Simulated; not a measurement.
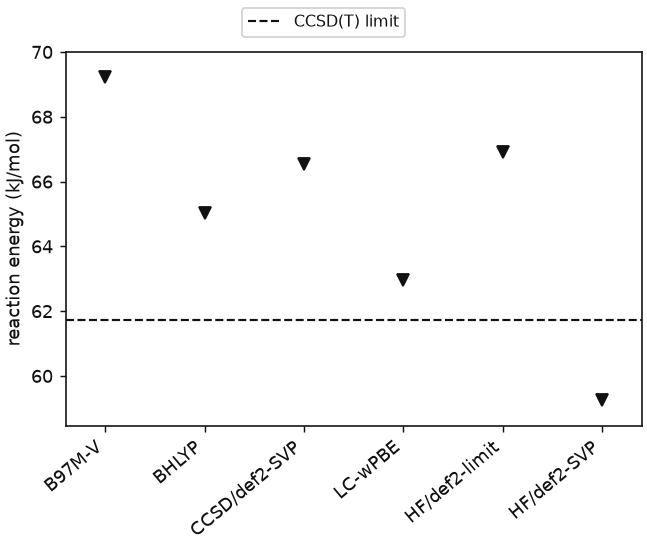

Electronic reaction energy of GeSiH₄OF₂ ([OH][Ge]([F])([F])[SiH3]) + H₂ ([H][H]) → GeSiH₅OF ([OH][GeH]([F])[SiH3]) + HF (F) (SMILES in brackets) at several levels (functionals in def2-TZVPP unless a basis is named), isolated molecules at PBE0-D4 triple-zeta geometries, minima by their frequencies, no zero-point or thermal terms. The line is frozen-core CCSD(T) at the basis limit (MP2 extrapolated from triple and quadruple zeta, plus CCSD(T) less MP2 in a smaller set). No dispersion term is added to BHLYP and LC-wPBE. The distance of CCSD/def2-SVP and HF/def2-SVP to the limit includes basis error.

What do zero-point energy and temperature add?

Zero-point change 12.7 kJ/mol; at 298.15 K and 1 bar the CCSD(T) limit plus thermal terms gives an enthalpy of reaction of 71.7 and a free energy of 65.9 kJ/mol (harmonic PBE0-D4 modes, ideal gas).

What range do the values span, the line included?

From 59.3 kJ/mol (HF/def2-SVP) to 69.2 kJ/mol (B97M-V).

Note: no scalar relativity up to krypton; outer-core shells are correlated without core-valence functions, which makes the correlated values less sure.
